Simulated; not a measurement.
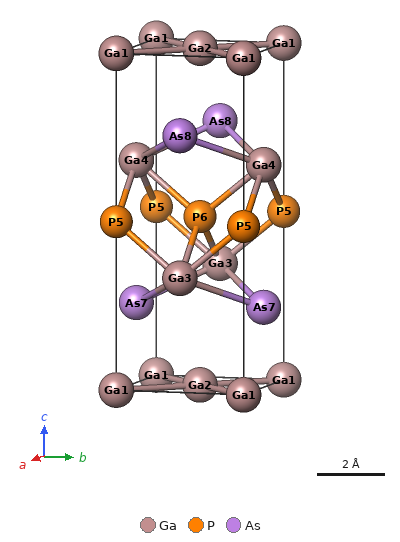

Fig. 1: The structure as given in the input (ball-and-stick view of the cell of the calculation, seen slightly off an axis; atoms are numbered from 1 in the order of the input).

Single-point calculation, with input and output: Ga2AsP

The run: single-point calculation of Ga2AsP (P4/nmm, 8 atoms in the cell). Method and program: DFT PBE, scalar-relativistic, plane waves, PAW, no spin polarisation.

The structure was made by swapping elements on the sites of another compound; it need not be a known phase. It belongs to a series of runs on one base structure; here: YCuAs2 type (P4/nmm, No. 129). Figures and captions count atoms from 1; the log counts them from 0 in places.

## Log
```
Engine: dft, aarch64-unknown-linux-gnu
Pseudopotentials: kind: paw
Pseudopotential: Ga, paw, valence charge 13, recommended cutoff 420 eV (normal), Ga.paw
Pseudopotential: P, paw, valence charge 5, recommended cutoff 420 eV (normal), P.paw
Pseudopotential: As, paw, valence charge 15, recommended cutoff 420 eV (normal), As.paw
Functional definition: PBE
  parameter kappa = 0.804
  parameter beta = 0.06672455060314922
  exchange = pbe_x(kappa = kappa, mu = beta*pi^2/3)
  correlation = pbe_c(beta = beta)
Crystal: 8 atoms, lattice volume = 165.628 Å³
Basis set: ecut = 420 eV, 3275 PW (Γ), exchange–correlation on 54×54×144 points (8 copies of the dense FFT grid, shifted against one another)
Bands: 56, of which v1, the nominal top of the filled ones, is band 46 counted from 1 (45 counted from 0)
Symmetry: 16 space group operations
Space group: P4/nmm (ITA 129), of the structure as read, at distance tolerance 5.5e-5 Å
k-points: 12 of 32
Non-local potential: Ga, projectors of the file, l = 0: 2, l = 1: 2, l = 2: 3, l = 3: 1
Non-local potential: P, projectors of the file, l = 0: 2, l = 1: 2, l = 2: 2
Non-local potential: As, projectors of the file, l = 0: 2, l = 1: 2, l = 2: 3, l = 3: 1
PAW form: soft (Blöchl's): semilocal exchange-correlation on the pseudo side does not see the compensation charge
PAW one-centre angular grid: Ga, 590 points (default); XC on 64 Gauss nodes
PAW one-centre angular grid: P, 110 points (default); XC on 64 Gauss nodes
PAW one-centre angular grid: As, 590 points (default); XC on 64 Gauss nodes
Initial density: superposition of atomic densities (neutral atoms: chi_scale 0, normalization atom), corrected by the library's trained network
Initial wavefunctions: pseudopotential atomic-orbital guess
Functional: x = pbe(κ = 0.804, μ = 0.2195149727645171), c = pbe(β = 0.06672455060314922)
SCF iter   1: F=—  HF=-26352.610893 eV  |F-HF|=—  |Δ(HF+E_count)|=         —  Δρ=3.00e-3  dr2=8.17e-2  ethr=1.77e-3  ⟨swp⟩=6.8  Hψ=2592  notcnv=0  defer=1
preconditioner: auto → Kerker (q_TF=auto, 2.474 Å⁻¹)  [metal: Δε(μ)=0.017 eV  Ē_g=12.989 eV  σ=0.100 eV  W_gap=0.09  n_scr=48 (ndim 8)  ℏωp=24.5 eV  f_vac=0.000  D(μ)=9.77/eV (n_scr^D=86)]
SCF iter   2: F=—  HF=-26352.603281 eV  |F-HF|=—  |Δ(HF+E_count)|=   7.61e-3  Δρ=1.77e-3  dr2=2.06e-2  ethr=8.88e-5  ⟨swp⟩=2.0  Hψ=824  notcnv=0  defer=3
SCF iter   3: F=—  HF=-26352.602398 eV  |F-HF|=—  |Δ(HF+E_count)|=   8.83e-4  Δρ=8.19e-4  dr2=1.75e-3  ethr=2.24e-5  ⟨swp⟩=2.0  Hψ=1039  notcnv=0  defer=3
SCF iter   4: F=—  HF=-26352.601503 eV  |F-HF|=—  |Δ(HF+E_count)|=   8.95e-4  Δρ=3.05e-4  dr2=4.31e-4  ethr=1.90e-6  ⟨swp⟩=2.0  Hψ=1053  notcnv=0  defer=3
SCF iter   5: F=—  HF=-26352.601437 eV  |F-HF|=—  |Δ(HF+E_count)|=   6.64e-5  Δρ=9.88e-5  dr2=2.68e-5  ethr=4.68e-7  ⟨swp⟩=2.1  Hψ=776  notcnv=0  defer=3
SCF iter   6: F=—  HF=-26352.601438 eV  |F-HF|=—  |Δ(HF+E_count)|=   9.88e-7  Δρ=3.52e-5  dr2=3.86e-6  ethr=2.91e-8  ⟨swp⟩=2.0  Hψ=1184  notcnv=0  defer=3
SCF iter   7: F=—  HF=-26352.601437 eV  |F-HF|=—  |Δ(HF+E_count)|=   5.76e-7  Δρ=1.81e-5  dr2=1.20e-6  ethr=4.20e-9  ⟨swp⟩=2.1  Hψ=1185  notcnv=0  defer=3
SCF iter   8: F=—  HF=-26352.601437 eV  |F-HF|=—  |Δ(HF+E_count)|=   5.00e-8  Δρ=7.16e-6  dr2=1.88e-7  ethr=1.30e-9  ⟨swp⟩=2.0  Hψ=1193  notcnv=0  defer=3
SCF iter   9: F=-26352.601437 eV  HF=-26352.601437 eV  |F-HF|=4.13e-8  |Δ(HF+E_count)|=   4.04e-8  Δρ=3.86e-6  dr2=4.58e-8  ethr=1.09e-10  ⟨swp⟩=9.9  Hψ=2764  notcnv=0
SCF 1 converged in 9 iterations: F = -26352.601437 eV  dr2 = 4.58e-8
  greatest PAW one-centre occupation: 0.999 electrons in one spin orbital (limit 2), on the As atom at site 7 (counted from 0), in its partial waves of l = 2
```

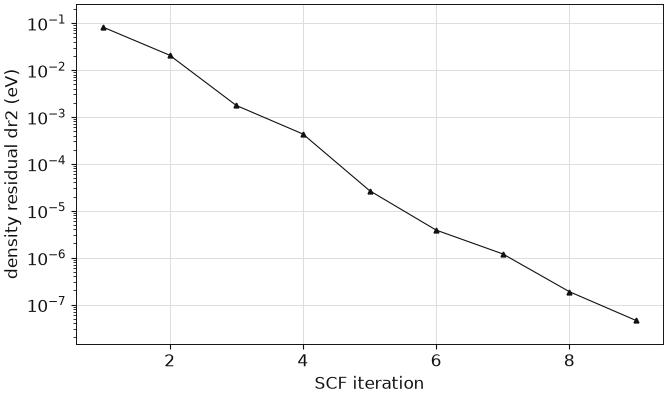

Fig. 2: Convergence of the self-consistent field: density residual dr2 against the SCF iteration. The residual falls at every step.

```
SCF converged after 9 iterations
Free energy (F): -26352.601437 eV
Harris-Foulkes:  -26352.601437 eV  (|F-HF|=4.13e-8)
Internal energy: -26352.548372 eV  (E = F + TS)
E sigma→0 (E₀):  -26352.574905 eV
Entropy (-TS):   -0.053065 eV (-6.633 meV/atom)
Fermi energy:    8.394766 eV
--- Per-component energies (eV) ---
  E_band       = -690.660971
  E_kinetic    = 792.923164
  E_local      = -11495.842311  (includes V_loc(G=0)·N_el)
  E_nonlocal   = 417.458646
  E_hartree    = 5637.942800
  E_xc         = -552.223384
  E_vxc        = -503.755785  (∫ρ·V_xc dr)
  E_paw        = -12752.997986  (= ΣΔE_a)
  E_vpaw       = -1177.322889  (= ΣTr[D̂ρ^β])
  E_aug_tail   = -0.000434  (compensation charges beyond the density's cutoff)
  E_ewald      = -8399.808866
  E_smearing   = -0.053065  (= −TS)
  E_closure    = 0.000000  (closes the sum)
  Σ components = -26352.601437   (vs F -26352.601437, Δ=0.00e0)
--- Forces (eV/Å), atoms counted from 1 ---
  atom   1  Ga     0.00000000     0.00000000    -0.00000000
  atom   2  Ga     0.00000000     0.00000000     0.00000000
  atom   3  Ga     0.00000000     0.00000000    -0.87125245
  atom   4  Ga     0.00000000     0.00000000     0.87125245
  atom   5  P      0.00000000     0.00000000    -0.00000000
  atom   6  P      0.00000000     0.00000000     0.00000000
  atom   7  As     0.00000000     0.00000000    -0.94082045
  atom   8  As     0.00000000     0.00000000     0.94082045
  max |Σ_I F_I| component: 2.22e-16 eV/Å
--- Stress (GPa, compression-positive) ---
       -3.558140       0.000000       0.000000
        0.000000      -3.558140       0.000000
        0.000000       0.000000      -2.720647
  P = ⅓ Tr σ = -3.2790 GPa (-32.790 kbar)
--- Band table (eV; the first three rows and the last of 12) ---
  k-point 0: bands = ["-27.3642", "-27.3642", "-27.3480", "-27.3480", "-27.3480", "-27.3480", "-27.2996", "-27.2996", "-27.2990", "-27.2990", "-6.4511", "-6.3575", "-6.3259", "-6.3127", "-6.3017", "-6.3017", "-6.2866", "-6.2829", "-6.2829", "-6.2808", "-6.2797", "-6.2600", "-6.2600", "-6.2435", "-6.2396", "-6.1501", "-6.1501", "-6.1348", "-6.0921", "-5.9897", "-5.2568", "-2.7726", "-2.4015", "0.9809", "1.0160", "1.8893", "4.0170", "4.0170", "6.1199", "6.1708", "7.2963", "7.2963", "7.5189", "7.5189", "7.9908", "8.1562", "8.9478", "9.0888", "9.6360", "10.1373", "10.1373", "10.3271", "10.3271", "12.6227", "12.9996", "13.0384"]
  k-point 1: bands = ["-27.3642", "-27.3642", "-27.3480", "-27.3480", "-27.3480", "-27.3480", "-27.2996", "-27.2996", "-27.2990", "-27.2990", "-6.4511", "-6.3574", "-6.3256", "-6.3125", "-6.3031", "-6.3031", "-6.2868", "-6.2814", "-6.2799", "-6.2799", "-6.2793", "-6.2615", "-6.2615", "-6.2435", "-6.2396", "-6.1501", "-6.1501", "-6.1348", "-6.0921", "-5.9897", "-5.2498", "-3.0372", "-1.9581", "0.2787", "1.0160", "2.6223", "4.0224", "4.0224", "5.7275", "6.6272", "6.9196", "6.9196", "7.6420", "7.8596", "8.2540", "8.2540", "8.3284", "9.2301", "9.3824", "9.3824", "10.4997", "10.4997", "11.4782", "11.6151", "12.2768", "13.6381"]
  k-point 2: bands = ["-27.3641", "-27.3641", "-27.3481", "-27.3481", "-27.3480", "-27.3480", "-27.2993", "-27.2993", "-27.2991", "-27.2991", "-6.3909", "-6.3317", "-6.3230", "-6.3123", "-6.2977", "-6.2922", "-6.2891", "-6.2837", "-6.2799", "-6.2693", "-6.2669", "-6.2517", "-6.2487", "-6.2459", "-6.2444", "-6.1736", "-6.1663", "-6.1572", "-6.1228", "-6.0655", "-4.7058", "-2.4413", "-2.0741", "-0.6945", "1.3192", "1.9879", "4.0511", "4.5413", "4.6878", "4.7015", "6.5588", "7.0435", "7.7176", "7.9367", "8.2118", "8.3911", "8.4504", "8.9431", "9.6811", "9.8172", "10.4905", "10.6176", "12.1084", "12.6057", "12.8519", "13.3656"]
  k-point 11: bands = ["-27.3637", "-27.3637", "-27.3482", "-27.3482", "-27.3482", "-27.3482", "-27.2995", "-27.2995", "-27.2981", "-27.2981", "-6.3673", "-6.3673", "-6.3584", "-6.3584", "-6.3079", "-6.3079", "-6.2897", "-6.2897", "-6.2770", "-6.2770", "-6.2568", "-6.2568", "-6.2416", "-6.2416", "-6.1907", "-6.1907", "-6.1383", "-6.1383", "-6.1071", "-6.1071", "-1.8679", "-1.8679", "-1.4770", "-1.4770", "0.8962", "0.8962", "3.1244", "3.1244", "4.5915", "4.5915", "5.3567", "5.3567", "5.5560", "5.5560", "5.7998", "5.7998", "9.0601", "9.0601", "9.6022", "9.6022", "11.3959", "11.3959", "12.0167", "12.0167", "12.4502", "12.4502"]
```

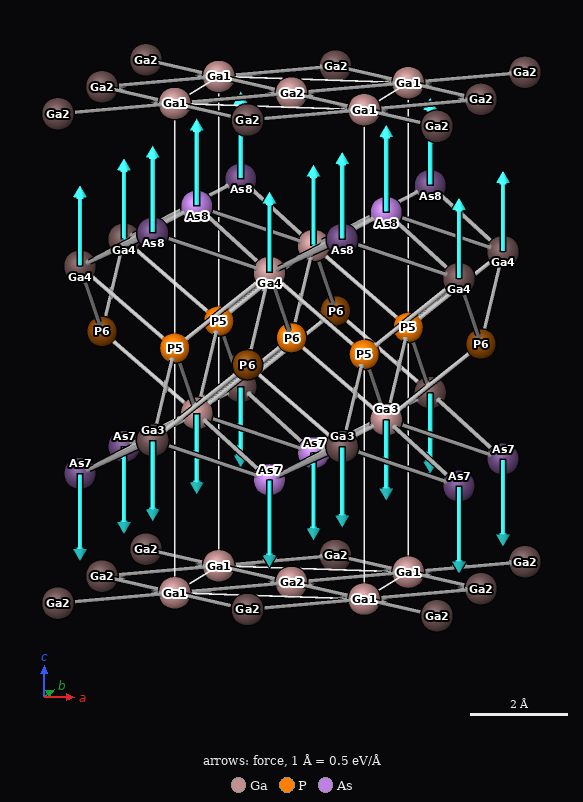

Fig. 3: Forces on the atoms as teal arrows (ball-and-stick view of the cell of the calculation, seen slightly off an axis; neighbours outside the cell are drawn fainter; atoms are numbered from 1 in the order of the input). The largest act on As7, As8 (0.94 eV/Å); Ga3, Ga4 (0.87 eV/Å). The geometry is not a stationary point of this energy.

This output came from the following input.

## Input
```yaml
crystal:
  lattice:
    - [4.0242656083, 0.0, 0.0]
    - [0.0, 4.0242656083, 0.0]
    - [0.0, 0.0, 10.2273067066]
  atoms:
    - { symbol: Ga, position: [0.0, 0.0, 0.0] }
    - { symbol: Ga, position: [0.5, 0.5, 0.0] }
    - { symbol: Ga, position: [0.0, 0.5, 0.33914] }
    - { symbol: Ga, position: [0.5, 0.0, 0.66086] }
    - { symbol: P, position: [0.0, 0.0, 0.5] }
    - { symbol: P, position: [0.5, 0.5, 0.5] }
    - { symbol: As, position: [0.5, 0.0, 0.23757] }
    - { symbol: As, position: [0.0, 0.5, 0.76243] }
basis:
  ecutwfc: 420
kpoints:
  mp_grid: { grid: [4, 4, 2] }
hamiltonian:
  xc: pbe
scf:
  occupations: { method: gaussian, width: 0.1 }
  lower_state_search: "off"
output:
  forces: true
  stress: true
  eigenvalues: true
```

Command:
```bash
dft run input.yaml --threads 1 --pin off --max-ram 2560MiB --backend cpu --events-out ev --progress --plain --runs-dir out
```

## Results in brief

| quantity | value |
| --- | --- |
| outcome | converged |
| space group (tolerance 0.01 Å) | P4/nmm (129) |
| electrons treated | 92 |
| free energy | −26352.6014 eV |
| Fermi energy | 8.395 eV |
| gap on the k-point mesh | none (metallic) |
| pressure | −3.28 GPa |
| largest force (length of the vector) | 0.941 eV/Å |
| hardware | 1 thread of Arm Neoverse V1, 24 GiB of memory available, shared host |
| wall time | 11 s |
| peak memory | 0.43 GiB |
